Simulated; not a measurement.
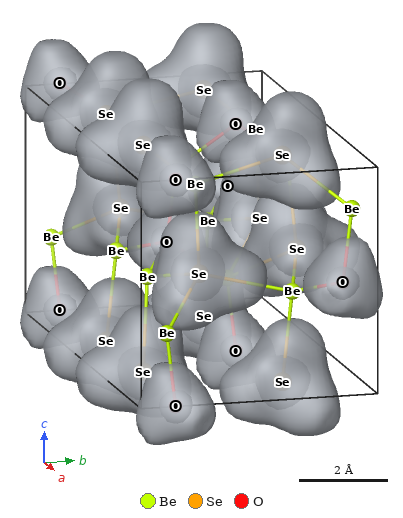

The picture shows: Be3Se2O. Isosurface of the electron localisation function at 0.7 (grey), seen slightly off an axis. Only the valence region is drawn (cores and ρ < 0.01 e/Å³ removed). Sticks mark near contacts.

Space group Cmc2₁; a generated structure, not necessarily the stable one; changed on purpose from its base cell (volume × 0.94, shape and atoms relaxed); computed pressure about 7 GPa in this cell.

Level of theory: DFT PBE, scalar-relativistic, plane waves, PAW.

### What do the ELF domains correspond to?

At this value the surface marks out four regions wrapped around O (the valence shell of each) and eight regions wrapped around Se (the valence shell of each), counted in one cell of 24 atoms. Regions shared between cells count once.

Values along some short contacts:
Be–O (1.65 Å): the ELF peaks at about 0.85 in the valence shell of O, 0.7 Å from its nucleus, and is about 0.85 at the midpoint. Be–Se (2.19 Å): the ELF peaks at about 0.90 between the atoms; a shared but strongly polarised pair.
